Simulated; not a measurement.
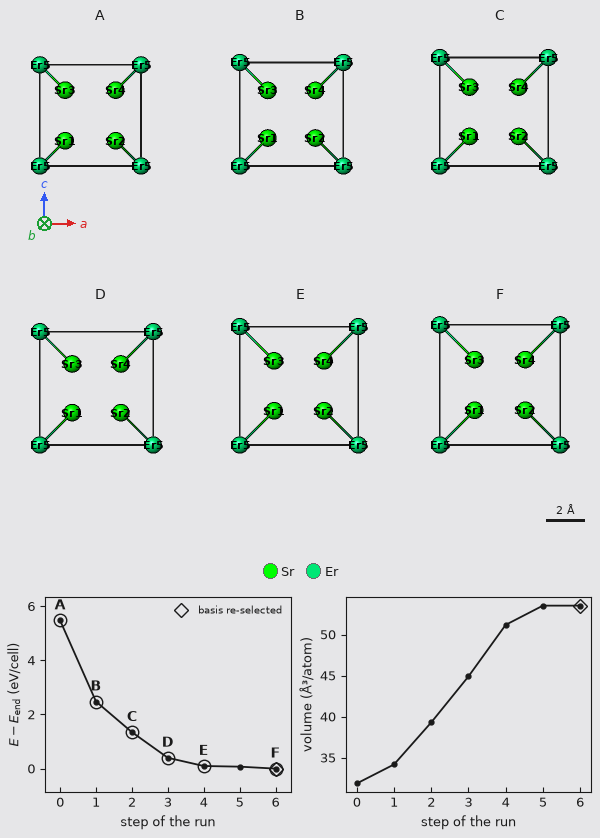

Frames of a relaxation of a crystal of Sr$_{4}$Er (a generated structure, set up in P-43m) (coarse preliminary run), marked on the history of the run. A ball-and-stick model of the cell of the calculation, seen along the b axis.

These are results of DFT PBE, scalar-relativistic, plane waves, PAW; 4f electrons in the core of a trivalent norm-conserving potential, not measurements.

Input
```yaml
crystal:
  lattice:
    - [5.42152861, 0.0, 0.0]
    - [0.0, 5.42152861, 0.0]
    - [0.0, 0.0, 5.42152861]
  atoms:
    - { symbol: Sr, position: [0.25, 0.25, 0.25] }
    - { symbol: Sr, position: [0.75, 0.75, 0.25] }
    - { symbol: Sr, position: [0.25, 0.75, 0.75] }
    - { symbol: Sr, position: [0.75, 0.25, 0.75] }
    - { symbol: Er, position: [0.0, 0.0, 0.0] }
basis:
  ecutwfc: 770
kpoints:
  mp_grid: { grid: [4, 4, 4] }
hamiltonian:
  xc: pbe
  pseudopotentials:
    kind: paw
    paw: { Er: "pseudopotentials/pbe/nc/lanthanide_3plus/Er.nc.paw" }
scf:
  occupations: { method: gaussian, width: 0.1 }
  lower_state_search: "off"
output:
  forces: true
  stress: true
  eigenvalues: true
relax:
  adjacent_minimum: "off"
  f_tol: 0.04
  max_steps: 70
  cell: { stress_tol: 0.4 }
```

Command:
```bash
dft run input.yaml --threads 1 --pin off --max-ram 2560MiB --backend cpu --events-out ev --progress --plain --runs-dir out
```

### What happens along the run?

The largest moves relative to the cell, 0.44 Å, are those of Sr1, Sr2, Sr3 and Sr4. Sr1 goes along [1 1 1]. Er stays in place. The drawn cell changes as follows: a = b = c 5.422 → 6.444 Å (+18.9 %); the volume changes by +67.9 %. Among the contacts that change: Sr1–Er5 2.348 → 3.229 Å. The space group stays P-43m (No. 215). Over 5 accepted moves (6 points after the start) the energy falls by 5.474 eV per cell of the calculation. Largest force component: 2.7 eV/Å at the start, 0.0049 eV/Å at the end. Pressure: 16.34 GPa at the start and 0.39 GPa at the end. The SCF was repeated once at an unchanged geometry on a basis and grid sized afresh for the cell, which shifted the energy by 72.7 meV per cell of the calculation at most. Energy changes below include the shifts from bases selected anew. From step 0 to 1: Sr atoms move most (0.19 Å), volume +7.3 %, energy −2.996 eV per cell of the calculation. From step 1 to 2: Sr atoms move most (0.02 Å), volume +15.0 %, energy −1.132 eV per cell of the calculation. From step 2 to 3: Sr atoms move most (0.13 Å), volume +14.2 %, energy −0.946 eV per cell of the calculation. From step 3 to 4: Sr atoms move most (0.05 Å), volume +14.0 %, energy −0.304 eV per cell of the calculation. From step 4 to 6: volume +4.6 %, energy −97.0 meV per cell of the calculation.

Timing: the PBE cell relaxation behind this (5 atoms in its input) needed 75 s of wall time on one thread of Arm Neoverse V2, with a peak memory of 0.58 GiB. The host was shared with other jobs. The program was a development build.
